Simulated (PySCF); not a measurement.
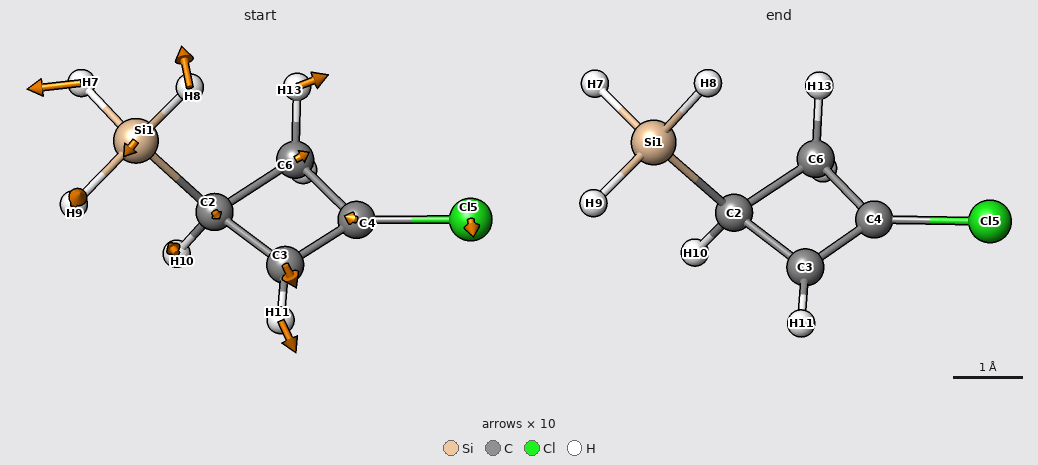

The structure of C₄H₇ClSi before (left) and after (right) a relaxation, at one scale. The orange arrows give the displacements, magnified 10 times.

A ball-and-stick model, seen from a free direction.

The start comes from GFN2-xTB. Its atoms were then displaced at random by about 0.01 Å.

These are results of PySCF 2.14.0, density-fitted response routines, PBE0-D3(BJ)/def2-SVP geometry optimisation, gas phase, not measurements. 

Question: Describe what moved and what it gained.

Answer: The energy falls by 2.26 kcal/mol in 7 geometry steps. The atom that moves furthest after the best rigid fit is an H atom (0.082 Å). Largest moves by element: H 0.082 Å, C 0.044 Å, Si 0.031 Å, Cl 0.031 Å. Among the contacts that change: H–Si 1.450 → 1.496 Å, C–Cl 1.687 → 1.711 Å, C–H 1.068 → 1.091 Å, C–C 1.360 → 1.341 Å. Among the angles between lasting bonds that change: C–C–C 93.3° → 96.0°, H–Si–H 111.8° → 109.1°, C–Si–H 107.8° → 110.4°. Cost: 59 s on 1 thread of Arm Neoverse V1 (shared host).
